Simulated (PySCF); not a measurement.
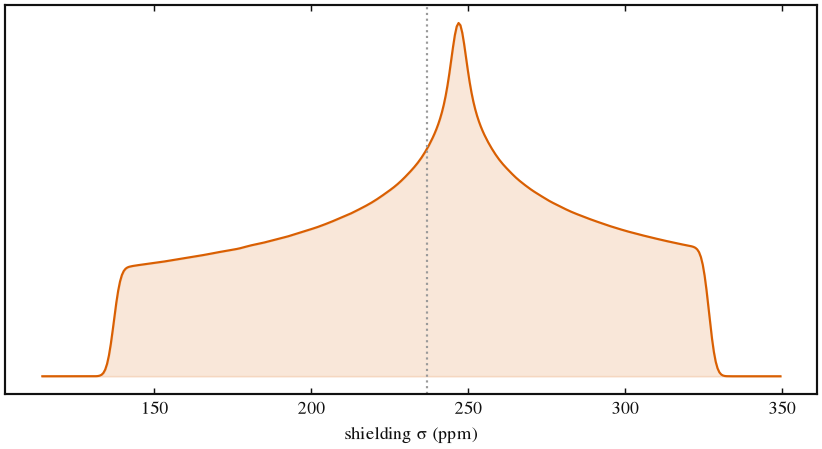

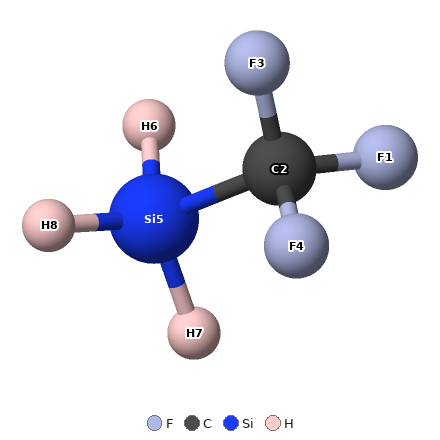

Static powder pattern (¹⁹F) from GIAO shielding tensors of CH₃F₃Si, SMILES FC(F)(F)[SiH3], PBE0/pcSseg-1, PySCF 2.14.0, at a GFN2-xTB geometry (no frequency check); absolute shielding, one fixed geometry of the isolated molecule without any motion, no dipolar terms. The dotted line is the isotropic value; skew is 3(σiso − σ22)/span.

Q: The pattern belongs to F4. Give the principal values, span and skew.

A: F4: σ11, σ22, σ33 = 137, 247, 327 ppm, isotropic 237, span 190 ppm, skew −0.16.

Caveats: the tight-binding geometry is rougher than a DFT one and adds to the error.

Run time: the PBE0/pcSseg-1 NMR shielding run behind this (8 atoms in its input) took 7 s of wall time on one thread of Arm Neoverse V1, with a peak memory of 0.48 GiB. The host was shared with other jobs.
